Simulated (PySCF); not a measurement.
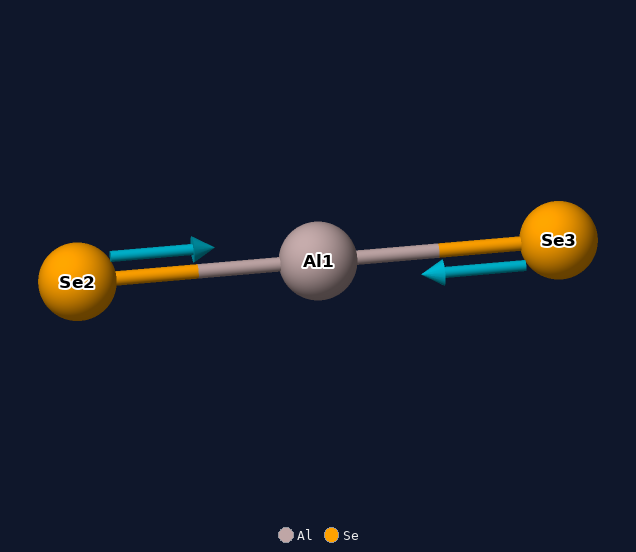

The arrows show one normal mode. The species has charge −1 and is a spin singlet. Harmonic vibrations computed with RKS-based PBE0, Al def2-TZVPD, Se def2-TZVPD; non-relativistic; density fitting (PySCF 2.14.0) at a stationary point of the same level.

### What kind of motion is it?

Mostly in-phase stretching of 2 Al–Se bonds.

### Estimate its harmonic wavenumber.

249 cm⁻¹, symmetry σg+ in D∞h, infrared intensity 0.0 km/mol; it is mode 3 of 4 counted from the lowest.

Cost: the PySCF run behind this (3 atoms in its input) needed 37 s of wall time on 4 threads (processor not recorded).
